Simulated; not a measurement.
System: BiClO, space group P4/nmm (No. 129) (cell built by us, not taken from a database).

Structure:
```yaml
crystal:
  lattice:
    - [3.88675, 0.00000, 0.00000]
    - [0.00000, 3.88675, 0.00000]
    - [0.00000, 0.00000, 7.37514]
  atoms:
    - { symbol: O, position: [0.50000, 0.50000, 0.00000] }
    - { symbol: O, position: [0.00000, 0.00000, 0.00000] }
    - { symbol: Bi, position: [0.50000, 0.00000, 0.82998] }
    - { symbol: Bi, position: [0.00000, 0.50000, 0.17002] }
    - { symbol: Cl, position: [0.50000, 0.00000, 0.35083] }
    - { symbol: Cl, position: [0.00000, 0.50000, 0.64917] }
```

Computed with an electronic-structure code: Born effective charges by linear response at the zone centre, in units of the proton charge, Cartesian axes of the given cell; DFT, r2SCAN, plane waves, PAW. Level: r2SCAN, no spin polarisation.

periodic directions 3; potentials PAW; wave cutoff 500 eV; k mesh 6×6×4.

Describe the result: the mean Born effective charge of each atom. The cases: O 1; O 2; Bi 1; Bi 2; Cl 1; Cl 2.

Bi 1 and Bi 2 share the largest size, 4.79 e, and the charges add up to 0.00 e. Bi 1 and Bi 2 are equally anisotropic; for Bi 1: its diagonal components run from 3.54 to 5.41 e. The Born charge xx, in e, is −3.330 for O 1, −3.330 for O 2, 5.412 for Bi 1, 5.412 for Bi 2, −2.082 for Cl 1 and −2.082 for Cl 2. The Born charge zz, in e, is −2.117 for O 1, −2.117 for O 2, 3.537 for Bi 1, 3.537 for Bi 2, −1.420 for Cl 1 and −1.420 for Cl 2.

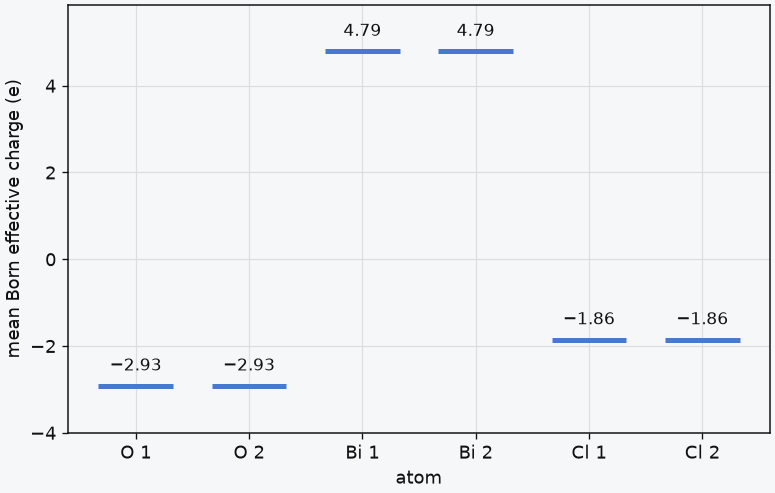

The run behind this (6 atoms in its input) took 84 s on 4 threads of Arm Neoverse V1, with a peak memory of 2 GiB. The command was `dft run input.yaml --threads 4 --pin off --max-ram 7372MiB --backend cpu --events-out ev --progress --plain --runs-dir out`. The host was shared, and the program was a development build.
